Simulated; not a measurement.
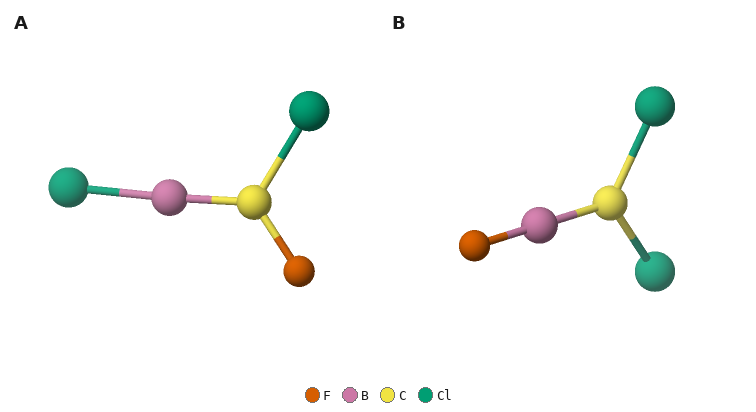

2 stationary structures of one formula. Geometries: PBE0-D4/def2-TZVP. Electronic energies: PBE0-D4/def2-TZVP, without zero-point energy. No frequency run is at hand to confirm each as a minimum.

> Rank them by energy, lowest first.

B is lowest (C2v); A lies 0.601 eV above it (Cs).

Of two timed runs behind this (inputs of 5 atoms), the shorter needed 14 s of wall time and the longer 18 s, on 2 threads of Intel Xeon 6975P-C. The hosts were shared, and the program was a development build.
